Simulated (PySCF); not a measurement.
**Run report: C₉H₁₈Cl₂, NMR shielding calculation**

The run: NMR shielding calculation of C₉H₁₈Cl₂. Method and program: GIAO PBE0/6-31G* NMR shielding, non-relativistic, gas phase (PySCF 2.14.0).

The geometry comes from this level: GFN2-xTB. Figures and captions count atoms from 1; the log counts them from 0 in places.

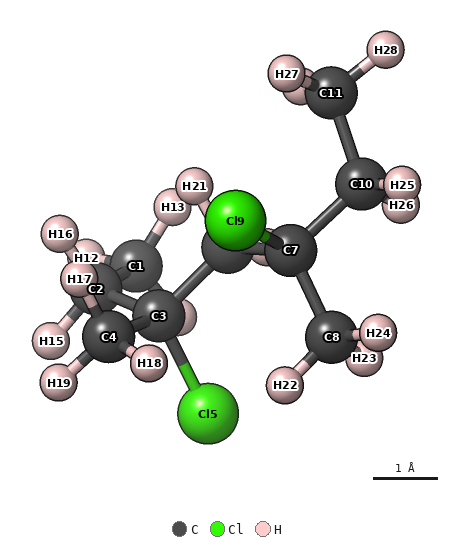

*The structure as given in the input (ball-and-stick view, seen at a tilt; atoms are numbered from 1 in the order of the input).*

Bond lengths as drawn: C–C 1.52 to 1.54 Å, C–Cl 1.81 Å and C–H 1.09 Å.

**The input**
```
{"job": {"xc": "PBE0", "basis": "6-31G*", "kind": "nmr", "pop": false}, "charge": 0, "multiplicity": 1}
C      2.821400     0.264100     1.037028
C      2.421002     0.757272    -0.349112
C      1.225624     0.030575    -0.987499
C      0.965926     0.631283    -2.361342
Cl     1.743227    -1.686313    -1.232066
C      0.024370     0.064076    -0.033916
C     -1.368045    -0.385284    -0.495034
C     -1.395322    -1.710820    -1.242085
Cl    -2.066404     0.873681    -1.591729
C     -2.313923    -0.480795     0.713576
C     -2.411157     0.777785     1.568809
H      3.761198     0.726578     1.329174
H      2.074724     0.520289     1.784186
H      2.959623    -0.814190     1.032547
H      3.275739     0.644107    -1.019528
H      2.179374     1.821823    -0.299602
H      0.629204     1.659723    -2.252061
H      0.208605     0.080197    -2.909305
H      1.882845     0.624878    -2.947566
H      0.275868    -0.557572     0.828080
H     -0.064005     1.097047     0.309501
H     -0.837793    -1.665021    -2.171931
H     -0.960020    -2.489363    -0.619604
H     -2.423048    -1.983686    -1.474024
H     -3.309977    -0.724408     0.337648
H     -1.982084    -1.316568     1.334460
H     -2.632799     1.643174     0.949261
H     -3.214075     0.662958     2.293101
H     -1.489983     0.962426     2.115401
```

The first line tells a small driver script what to run in PySCF; the rest is the geometry in Å.

Hardware: 1 CPU thread, shared host.

Launch command:
```bash
OMP_NUM_THREADS=1 python <driver script> task.json out
```

**The program's output**
```
coarse grid: 24184 points
cycle   1  E = -1273.4457099200  dE =  1.022e+00  |g| = 5.716e-01  |ddm| = 4.615e+00
cycle   2  E = -1273.4459749670  dE = -2.650e-04  |g| = 5.954e-01  |ddm| = 1.161e+00
cycle   3  E = -1273.5341291022  dE = -8.815e-02  |g| = 6.288e-02  |ddm| = 5.520e-01
cycle   4  E = -1273.5349102390  dE = -7.811e-04  |g| = 3.051e-02  |ddm| = 1.048e-01
cycle   5  E = -1273.5351380159  dE = -2.278e-04  |g| = 6.224e-03  |ddm| = 4.340e-02
cycle   6  E = -1273.5351488526  dE = -1.084e-05  |g| = 1.233e-03  |ddm| = 1.134e-02
cycle   7  E = -1273.5351492484  dE = -3.957e-07  |g| = 2.843e-04  |ddm| = 1.860e-03
final grid: 221064 points
cycle   8  E = -1273.4366102167  dE = -9.469e-05  |g| = 1.152e-02  |ddm| = 5.133e-02
cycle   9  E = -1273.4366012509  dE =  8.966e-06  |g| = 1.307e-02  |ddm| = 2.652e-02
cycle  10  E = -1273.4366457140  dE = -4.446e-05  |g| = 1.666e-03  |ddm| = 1.540e-02
cycle  11  E = -1273.4366464288  dE = -7.148e-07  |g| = 3.054e-04  |ddm| = 2.534e-03
cycle  12  E = -1273.4366464505  dE = -2.171e-08  |g| = 7.908e-05  |ddm| = 3.287e-04
cycle  13  E = -1273.4366464520  dE = -1.519e-09  |g| = 2.279e-05  |ddm| = 1.207e-04
cycle  14  E = -1273.4366464522  dE = -1.332e-10  |g| = 4.591e-06  |ddm| = 3.430e-05
```

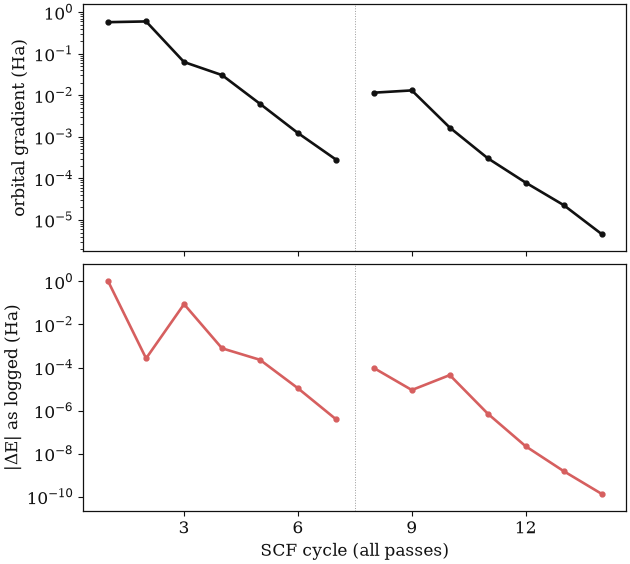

*Convergence of the self-consistent field: orbital gradient and size of the energy change against the SCF cycle. The dotted line marks the change from a coarse to the final integration grid.*

The first 7 cycles use a coarse grid, the final grid takes over at cycle 8, and the field converges after 14 cycles in all.

```
converged SCF energy = -1273.4366464522

GIAO shielding tensors (ppm)
atom      isotropic    diamagn.    paramagn.     s11        s22        s33       span
  0 C      185.736     247.632     -61.896    178.302    184.247    194.660     16.358
  1 C      153.687     243.481     -89.794    137.665    143.908    179.488     41.823
  2 C      126.847     238.882    -112.035    105.596    111.367    163.579     57.983
  3 C      163.585     248.482     -84.897    151.447    157.184    182.124     30.678
  4 Cl     768.406    1148.142    -379.736    573.758    697.059   1034.400    460.641
  5 C      146.574     249.504    -102.930    141.658    142.897    155.168     13.510
  6 C      126.840     238.988    -112.148    105.586    111.356    163.577     57.991
  7 C      163.577     248.603     -85.027    151.426    157.170    182.134     30.708
  8 Cl     768.498    1148.081    -379.583    574.025    697.151   1034.319    460.293
  9 C      153.675     243.744     -90.069    137.669    143.879    179.478     41.809
 10 C      185.730     247.582     -61.852    178.299    184.238    194.654     16.355
 11 H       31.463      29.191       2.272     26.461     28.447     39.482     13.021
 12 H       31.440      30.558       0.882     25.860     31.844     36.616     10.756
 13 H       30.884      29.915       0.969     25.811     31.900     34.941      9.130
 14 H       30.490      31.504      -1.014     25.647     30.222     35.602      9.955
 15 H       30.580      30.583      -0.003     26.324     30.087     35.329      9.005
 16 H       30.766      30.553       0.213     26.098     30.209     35.991      9.893
 17 H       29.913      30.776      -0.864     25.445     30.856     33.437      7.992
 18 H       30.802      31.147      -0.345     26.942     29.144     36.319      9.376
 19 H       30.212      33.471      -3.259     24.377     31.332     34.926     10.549
 20 H       30.211      33.556      -3.346     24.373     31.331     34.928     10.555
 21 H       29.912      30.878      -0.966     25.444     30.854     33.439      7.995
 22 H       30.766      30.572       0.194     26.102     30.205     35.991      9.889
 23 H       30.801      31.180      -0.379     26.942     29.144     36.318      9.376
 24 H       30.491      31.561      -1.070     25.648     30.224     35.601      9.953
 25 H       30.580      30.659      -0.080     26.323     30.088     35.328      9.005
 26 H       30.884      29.949       0.935     25.812     31.901     34.940      9.128
 27 H       31.463      29.204       2.259     26.460     28.447     39.481     13.021
 28 H       31.439      30.576       0.863     25.861     31.840     36.618     10.757
```

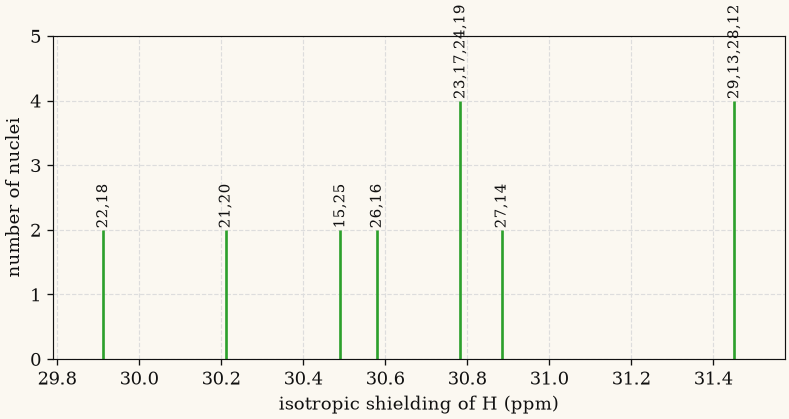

*Isotropic shieldings of the hydrogen nuclei in this fixed geometry, labelled by atom number; shielding grows to the right, so chemical shift grows to the left.*

The least shielded is H22 (29.9 ppm), the most shielded H12 (31.5 ppm).

**Summary**

| quantity | value |
| --- | --- |
| outcome | converged |
| total energy | −1273.436646 hartree |
| HOMO | −7.89 eV |
| LUMO | 1.06 eV |
| dipole moment | 1.78 D |
| isotropic shielding, C | 126.8 to 185.7 ppm |
| isotropic shielding, Cl | 768.4 to 768.5 ppm |
| isotropic shielding, H | 29.9 to 31.5 ppm |
| wall time | 52 s |
| peak memory | 1 GiB |

Hardware used: one thread of Intel Xeon Platinum 8581C. The machine was shared with other jobs.
